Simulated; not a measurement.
Run report: C2H3F3O, single-point calculation

The run: single-point calculation of C2H3F3O, multiplicity 3. Method and program: BHLYP/6-31G*, UKS.

The geometry is that of the parent species in another charge or spin state. The geometry comes from this level: PBE0-D4/def2-TZVP.

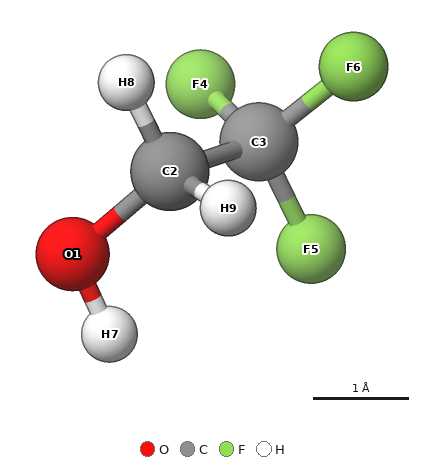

*The structure (ball-and-stick view, seen at a tilt; atoms are numbered from 1 in the order of the input).*

Bond lengths as drawn: C–C 1.51 Å, C–F 1.33 to 1.34 Å, C–H 1.09 to 1.10 Å, C–O 1.39 Å and H–O 0.96 Å.

**Input file**
```yaml
crystal:
  periodic: [false, false, false]
  atoms:
    - symbol: O
      position_ang: [0.266530, -1.505850, -0.522220]
    - symbol: C
      position_ang: [0.133530, -0.525950, 0.461010]
    - symbol: C
      position_ang: [-0.345850, 0.793870, -0.107260]
    - symbol: F
      position_ang: [-1.549160, 0.702470, -0.671030]
    - symbol: F
      position_ang: [0.503280, 1.241540, -1.049190]
    - symbol: F
      position_ang: [-0.410400, 1.722300, 0.853640]
    - symbol: H
      position_ang: [0.947650, -1.231740, -1.143270]
    - symbol: H
      position_ang: [-0.612860, -0.871420, 1.177610]
    - symbol: H
      position_ang: [1.067280, -0.325240, 1.000710]
basis:
  gaussian:
    orbitals: 6-31G_st_-spherical.json
magnetization:
  spin_polarized: true
  initial_magnetization: 2
hamiltonian:
  xc: {name: BHLYP}
accuracy: high
output: {orbitals: {seedname: orbitals}}
```

Machine: 1 thread of Arm Neoverse V1, 24 GiB of memory available, shared host.

Launch command:
```bash
dft run input.yaml --threads 1 --pin off --max-ram 3480MiB --events-out events.jsonl --progress --plain --runs-dir runs
```

**What the program printed**
```
Functional definition: BHLYP
  name "BHLYP"
  parameter a = 0.5
  exchange = (1 - a)*b88_x + a*exact_x
  correlation = lyp_c
2127 factors; integrals over basis functions are off by at most 3.1e-9 eV
mean field evaluation 1: about -12301.9204 eV, gradient 3.2e1 eV
mean field evaluation 2: about -12300.6299 eV, gradient 4.1e1 eV
mean field evaluation 4: about -12306.4423 eV, gradient 3.8e0 eV
mean field evaluation 8: about -12306.7585 eV, gradient 4.7e-1 eV
mean field evaluation 16: about -12306.7650 eV, gradient 1.3e-2 eV
mean field evaluation 32: about -12306.7650 eV, gradient 1.8e-6 eV
mean field -12306.76496008 eV, -452.2652704579 hartree, gradient 5.8e-8 eV, S^2 2.005131; 0 other end points of the search recorded, 0 dependent functions left out
reference -12306.76497957 eV, -452.2652711743 hartree; 26, 24 occupied and 64, 66 virtual orbitals, 2127 factors
Total energy: -12306.76497957 eV, -452.2652711743 hartree
```

**Results in brief**

```json
{"quantity": "outcome", "value": "converged"}
{"quantity": "total energy", "value": "−452.265271 hartree"}
{"quantity": "basis functions", "value": "90"}
{"quantity": "⟨S²⟩", "value": "2.005"}
{"quantity": "SCF solution under orbital rotations", "value": "stable"}
{"quantity": "HOMO (either spin)", "value": "−1.85 eV"}
{"quantity": "LUMO (either spin)", "value": "−4.73 eV"}
{"quantity": "wall time", "value": "21 s"}
{"quantity": "peak memory", "value": "0.47 GiB"}
```
